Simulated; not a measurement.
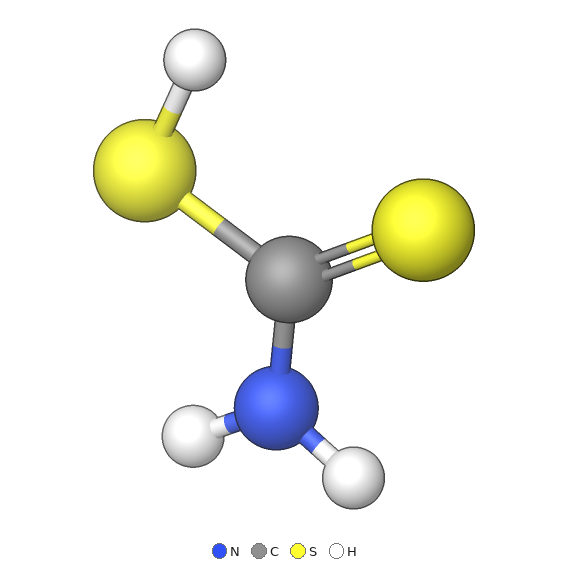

(Drawn from a calculation with the program.)

Rendered structure (ball-and-stick style).

**What is the molecular formula?**

CH₃NS₂, 7 atoms: 1 carbon, 3 hydrogen, 1 nitrogen and 2 sulfur.

**How many sets of symmetry-equivalent atoms are there?**

7: 1 N, 1 C, 1 S, 1 S, 1 H, 1 H, 1 H.

**Describe its rings.**

It has no ring.

Cost: the PBE0-D4/def2-TZVP relaxation behind this (7 atoms in its input) took 18 s of wall time on 2 threads of AMD EPYC 7B13. The host was shared, so the time is rough. The program was a development build.
